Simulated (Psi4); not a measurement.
# CF2: single-point calculation

CF2, computed with PBE0/def2-SVP, RKS, dispersion D4 (Psi4 1.11).

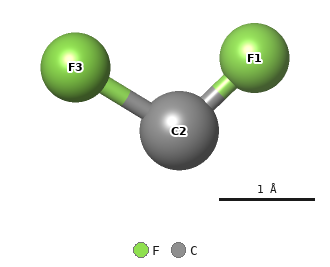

The input geometry (ball-and-stick view, seen on its broad side; atoms are numbered from 1 in the order of the input). Bond lengths as drawn: C–F 1.10 to 1.30 Å.

Results in brief:

```tsv
quantity	value
outcome	converged
total energy	−237.230278 hartree
dispersion energy	−0.000624 hartree
basis functions	42
HOMO	−7.70 eV
LUMO	−0.80 eV
dipole moment	1.58 D
hardware	1 thread of Intel Xeon (Granite Rapids), 64 GiB of memory available, shared host
wall time	3.3 s
peak memory	0.28 GiB
```

The input (calc.in):
```
memory 1600 MB

molecule geom {
  0 1
  F      0.326214     0.777922     0.265633
  C      0.382340    -0.318520     0.175150
  F     -0.698640    -0.652890    -0.456750
  symmetry c1
}

set {
  reference rks
}

energy("pbe0-d4/def2-SVP")
print_variables()
```

Run as:
```bash
psi4 -n 1 calc.in calc.out
```

Output:
```
Psi4 1.11 release

   => Loading Basis Set <=

    Name: DEF2-SVP
    Role: ORBITAL
    Keyword: BASIS

   => PBE0-D4(BJ,EEQ)ATM: Empirical Dispersion <=

        a1 =       0.400856
        a2 =       5.029288
       alp =      16.000000
        s6 =       1.000000
        s8 =       1.200655
        s9 =       1.000000
        ga =       3.000000
        gc =       2.000000
        wf =       6.000000

         ---------------------------------------------------------
                                   SCF
                              RKS Reference
                        1 Threads,   1525 MiB Core
         ---------------------------------------------------------

  ==> Geometry <==

    Molecular point group: c1
    Full point group: Cs

    Geometry (in Angstrom), charge = 0, multiplicity = 1:

       Center              X                  Y                   Z               Mass
    ------------   -----------------  -----------------  -----------------  -----------------
         F            0.472199035579     0.810645858074    -0.000000000000    18.998403162730
         C            0.477745797933    -0.290940086806    -0.000000000000    12.000000000000
         F           -0.773958584847    -0.626878779769     0.000000000000    18.998403162730

  Running in c1 symmetry.

  Rotational constants: A =      3.52562  B =      0.48806  C =      0.42871 [cm^-1]
  Rotational constants: A = 105695.36447  B =  14631.60445  C =  12852.42019 [MHz]
  Nuclear repulsion =   70.519484269863696

  Charge       = 0
  Multiplicity = 1
  Electrons    = 24
  Nalpha       = 12
  Nbeta        = 12

  ==> Algorithm <==

  SCF Algorithm Type is DF.
  DIIS enabled.
  MOM disabled.
  Fractional occupation disabled.
  Guess Type is SAD.
  Energy threshold   = 1.00e-06
  Density threshold  = 1.00e-06
  Integral threshold = 1.00e-12

  ==> Primary Basis <==

  Basis Set: DEF2-SVP
    Blend: DEF2-SVP
    Number of shells: 18
    Number of basis functions: 42
    Number of Cartesian functions: 45
    Spherical Harmonics?: true
    Max angular momentum: 2

  ==> DFT Potential <==

   => LibXC <=

    Version 7.1.2

   => Composite Functional: PBE0-D4BJEEQATM <=

    PBE0-d4bjeeqatm Hyb-GGA Exchange-Correlation Functional

    Deriv               =              1
    GGA                 =           TRUE
    Meta                =          FALSE

    Exchange Hybrid     =           TRUE
    MP2 Hybrid          =          FALSE

   => Exchange Functionals <=

    0.7500   Perdew, Burke & Ernzerhof

   => Exact (HF) Exchange <=

    0.2500               HF

   => Correlation Functionals <=

    1.0000   Perdew, Burke & Ernzerhof

   => LibXC Density Thresholds  <==

    XC_HYB_GGA_XC_PBEH:  1.00E-15

   => Molecular Quadrature <=

    Radial Scheme          =       TREUTLER
    Pruning Scheme         =           NONE
    Nuclear Scheme         =       TREUTLER

    Blocking Scheme        =         OCTREE
    BS radius alpha        =              1
    Pruning alpha          =              1
    Radial Points          =             75
    Spherical Points       =            302
    Total Points           =          65267
    Total Blocks           =            547
    Max Points             =            256
    Max Functions          =             42
    Weights Tolerance      =       1.00E-15

   => Loading Basis Set <=

    Name: (DEF2-SVP AUX)
    Role: JKFIT
    Keyword: DF_BASIS_SCF

  ==> Integral Setup <==

  DFHelper Memory: AOs need 0.004 GiB; user supplied 1.045 GiB.
  SCF_SUBTYPE=INCORE selected. In-core MEM_DF algorithm will be used.
  Using in-core AOs.

  ==> MemDFJK: Density-Fitted J/K Matrices <==

    J tasked:                   Yes
    K tasked:                   Yes
    wK tasked:                   No
    Memory [MiB]:              1069
    Algorithm:                 Core
    Schwarz Cutoff:           1E-12
    Mask sparsity (%):       0.1134
    Fitting Condition:        1E-10

   => Auxiliary Basis Set <=

  Basis Set: (DEF2-SVP AUX)
    Blend: DEF2-UNIVERSAL-JKFIT
    Number of shells: 75
    Number of basis functions: 229
    Number of Cartesian functions: 275
    Spherical Harmonics?: true
    Max angular momentum: 4

  Cached 100.0% of DFT collocation blocks in 0.073 [GiB].

  Minimum eigenvalue in the overlap matrix is 2.4792359532E-02.
  Reciprocal condition number of the overlap matrix is 6.9352622351E-03.
    Using symmetric orthogonalization.

  ==> Pre-Iterations <==

  SCF Guess: Superposition of Atomic Densities via on-the-fly atomic UHF (no occupation information).

   -------------------------
    Irrep   Nso     Nmo
   -------------------------
     A         42      42
   -------------------------
    Total      42      42
   -------------------------

  ==> Iterations <==

                           Total Energy        Delta E     RMS |[F,P]|

   @DF-RKS iter SAD:  -237.34092193680630   -2.37341e+02   0.00000e+00
   @DF-RKS iter   1:  -237.20447061070163    1.36451e-01   6.33759e-03 ADIIS/DIIS
   @DF-RKS iter   2:  -237.20851903428590   -4.04842e-03   6.35629e-03 ADIIS/DIIS
   @DF-RKS iter   3:  -237.22878305795919   -2.02640e-02   1.53169e-03 ADIIS/DIIS
   @DF-RKS iter   4:  -237.23023378290921   -1.45072e-03   2.80881e-04 ADIIS/DIIS
   @DF-RKS iter   5:  -237.23027287345693   -3.90905e-05   9.50182e-05 DIIS
   @DF-RKS iter   6:  -237.23027807125425   -5.19780e-06   1.84563e-05 DIIS
   @DF-RKS iter   7:  -237.23027827682628   -2.05572e-07   1.07486e-06 DIIS
   @DF-RKS iter   8:  -237.23027827753771   -7.11424e-10   1.68015e-07 DIIS
  Energy and wave function converged.

  ==> Post-Iterations <==

   Electrons on quadrature grid:
      Ntotal   =   24.0000059269 ; deviation = 5.927e-06

    Orbital Energies [Eh]
    ---------------------

    Doubly Occupied:

       1A    -24.901923     2A    -24.811673     3A    -10.399769
       4A     -1.478678     5A     -1.273212     6A     -0.762405
       7A     -0.665670     8A     -0.653313     9A     -0.597387
      10A     -0.488303    11A     -0.459953    12A     -0.283084

    Virtual:

      13A     -0.029265    14A      0.217297    15A      0.236400
      16A      0.427859    17A      0.451012    18A      0.482274
      19A      0.705530    20A      1.012574    21A      1.098678
      22A      1.132391    23A      1.149236    24A      1.190039
      25A      1.355777    26A      1.505187    27A      1.630685
      28A      1.639897    29A      1.686003    30A      1.737324
      31A      1.943061    32A      2.442341    33A      2.943141
      34A      3.013143    35A      3.031000    36A      3.073496
      37A      3.154731    38A      3.352600    39A      3.531714
      40A      3.706348    41A      3.877291    42A      4.067637

    Final Occupation by Irrep:
              A
    DOCC [    12 ]
    NA   [    12 ]
    NB   [    12 ]

  @DF-RKS Final Energy:  -237.23027827753771

   => Energetics <=

    Nuclear Repulsion Energy =             70.5194842698636961
    One-Electron Energy =                -467.8274601336648857
    Two-Electron Energy =                 179.8947446299572448
    DFT Exchange-Correlation Energy =     -19.8164230925577165
    Empirical Dispersion Energy =          -0.0006239511360422
    VV10 Nonlocal Energy =                  0.0000000000000000
    Total Energy =                       -237.2302782775377068

Computation Completed

Properties will be evaluated at   0.000000,   0.000000,   0.000000 [a0]

Properties computed using the SCF density matrix

 Multipole Moments:

 ------------------------------------------------------------------------------------
     Multipole            Electronic (a.u.)      Nuclear  (a.u.)        Total (a.u.)
 ------------------------------------------------------------------------------------

 L = 1.  Multiply by 2.5417464519 to convert [e a0] to [Debye]
 Dipole X            :         -0.4017903            0.2846662           -0.1171242
 Dipole Y            :          0.7835000           -0.1733575            0.6101425
 Dipole Z            :          0.0000000           -0.0000000            0.0000000
 Magnitude           :                                                    0.6212825

 ------------------------------------------------------------------------------------

	total time  =          2 seconds =       0.03 minutes

  Variable Map:
  ----------------------------------------------------------------------------
  "CURRENT ENERGY"                                  =>    -237.230278277538
  "CURRENT REFERENCE ENERGY"                        =>    -237.230278277538
  "DD SOLVATION ENERGY"                             =>       0.000000000000
  "DFT FUNCTIONAL TOTAL ENERGY"                     =>    -237.229654326402
  "DFT TOTAL ENERGY"                                =>    -237.230278277538
  "DFT VV10 ENERGY"                                 =>       0.000000000000
  "DFT XC ENERGY"                                   =>     -19.816423092558
  "DISPERSION CORRECTION ENERGY"                    =>      -0.000623951136
  "GRID ELECTRONS ALPHA"                            =>      12.000002963429
  "GRID ELECTRONS BETA"                             =>      12.000002963429
  "GRID ELECTRONS TOTAL"                            =>      24.000005926857
  "NUCLEAR REPULSION ENERGY"                        =>      70.519484269864
  "ONE-ELECTRON ENERGY"                             =>    -467.827460133665
  "PBE0-D4(BJ,EEQ)ATM DISPERSION CORRECTION ENERGY" =>      -0.000623951136
  "PCM POLARIZATION ENERGY"                         =>       0.000000000000
  "PE ENERGY"                                       =>       0.000000000000
  "SCF ITERATION ENERGY"                            =>    -237.230278277538
  "SCF ITERATIONS"                                  =>       8.000000000000
  "SCF TOTAL ENERGY"                                =>    -237.230278277538
  "TWO-ELECTRON ENERGY"                             =>     179.894744629957
  "XC GRID RADIAL POINTS"                           =>      75.000000000000
  "XC GRID SPHERICAL POINTS"                        =>     302.000000000000
  "XC GRID TOTAL POINTS"                            =>   65267.000000000000

  Array Variable Map:
  ----------------------------------------------------------------------------
  "CURRENT DIPOLE"                                  =>      -0.117124168488 ... 0.000000000000 1 by 3
  "SCF DIPOLE"                                      =>      -0.117124168488 ... 0.000000000000 1 by 3
  "SCF TOTAL ENERGIES"                              =>    -237.340921936806 ... -237.230278277538 1 by 9

    Psi4 run time: 0:00:02.52
```

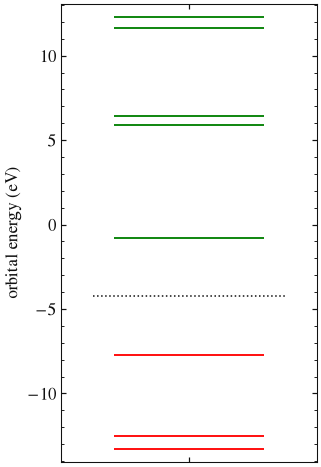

Orbital energies near the frontier; the dotted line parts filled from empty levels, and levels within 0.02 eV of each other stand side by side. Highest filled −7.70 eV, lowest empty −0.80 eV, 6.90 eV apart.
